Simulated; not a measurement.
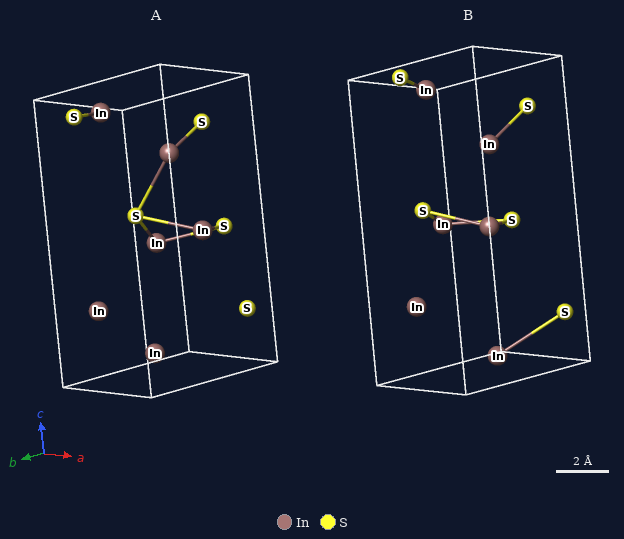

Two geometries of solid In₃S₂ (a generated structure, set up in P1) (coarse preliminary run), drawn at one scale. One is the start of a relaxation, the other its converged end. A ball-and-stick model of the cell of the calculation, seen from a free direction.

Computed with DFT PBE, scalar-relativistic, plane waves, PAW. Settings: plane-wave cutoff 420 eV; k-point mesh 4 × 4 × 2; occupations gaussian; smearing width 0.1 eV; no spin polarisation; cell and atoms relaxed; force threshold 0.04 eV/Å; at most 70 steps.

Which of the two is the end point?

Structure A is the relaxed one. After 18 accepted moves (20 points after the start) the energy has fallen by 14.7 meV per atom. Largest force component: 0.084 eV/Å at the start, 0.036 eV/Å at the end. The pressure goes from 0.08 to −0.06 GPa. The line search rejected the trial step at point 7 of the run. At 1 point the geometry stayed and the basis and grid were re-selected for the new cell (energy shift of 0.3 meV per atom at most each time). The largest move relative to the cell is that of an In atom, 1.16 Å roughly along [−3 1 0]. By element the largest moves are In 1.16 Å, S 1.05 Å. The drawn cell changes as follows: a 3.966 → 3.923 Å (−1.1 %), b 7.112 → 7.231 Å (+1.7 %), c 12.036 → 11.306 Å (−6.1 %), α 91.3° → 92.4°, β 96.1° → 97.7°, γ 103.8° → 104.0°; the volume changes by −6.1 %. Near-neighbour distances that change, for instance: In–S 3.147 → 4.056 Å, In–S 3.785 → 3.160 Å, In–S 3.196 → 3.686 Å, In–S 3.278 → 2.873 Å. Bond angles that change, for instance: In–S–In 158.8° → 123.1°, In–S–In 107.0° → 92.2°, In–S–In 106.3° → 91.5°. The space group stays P1 (No. 1).

Limits of the set-up: the k-point mesh is coarse for a cell with partly filled bands.

Cost: the PBE cell relaxation behind this (10 atoms in its input) took 6.7 min of wall time on one thread of Intel Xeon 6975P-C (Granite Rapids), with a peak memory of 0.7 GiB. Command: `dft run input.yaml --threads 1 --pin off --max-ram 2560MiB --backend cpu --events-out ev --progress --plain --runs-dir out`. The host was shared, and the program was a development build.
